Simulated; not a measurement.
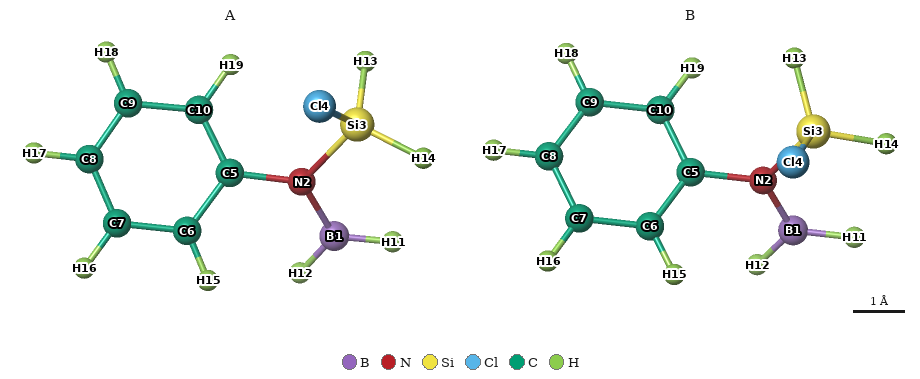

Two geometries of C6H9BClNSi (coarse preliminary run), drawn at one scale. One is the start of a relaxation, the other its converged end. The picture is a ball-and-stick view, seen from a free direction.

Level of theory: RKS PBE-D4/def2-SVP. Settings: force threshold 0.03 eV/Å; at most 200 steps.

> Which of the two is the end point?

Structure B is the relaxed one. The start comes from a force field. After 24 accepted moves (25 points after the start) the energy has fallen by 69.7 kJ/mol. Largest force component: 4.7 eV/Å at the start, 0.028 eV/Å at the end. The line search rejected the trial step at point 3 of the run, counted from 0. The forces were under the threshold at step 18 (counted from 0), but the run went on from there. Cl4 moves most after the best rigid fit: 1.15 Å. By element the largest moves are Cl 1.15 Å, H 0.94 Å, C 0.31 Å, Si 0.18 Å, N 0.12 Å, B 0.12 Å. Near-neighbour distances that change, for instance: B1–N2 1.578 → 1.419 Å, Si3–Cl4 2.002 → 2.080 Å, B1–H11 1.157 → 1.216 Å, C8–C9 1.349 → 1.403 Å. Bond angles that change, for instance: Si3–N2–C5 120.2° → 116.9°, Cl4–Si3–H13 110.1° → 107.1°, C7–C8–C9 122.1° → 119.6°. Among other motions, torsion angles change about N2–Si3 by about 30°. The run took about 40 s of wall time on a shared GPU.

Hardware used: one NVIDIA H100 GPU, with 4 threads of AMD EPYC 7R13. The host and GPU were shared, and the program was a development build.
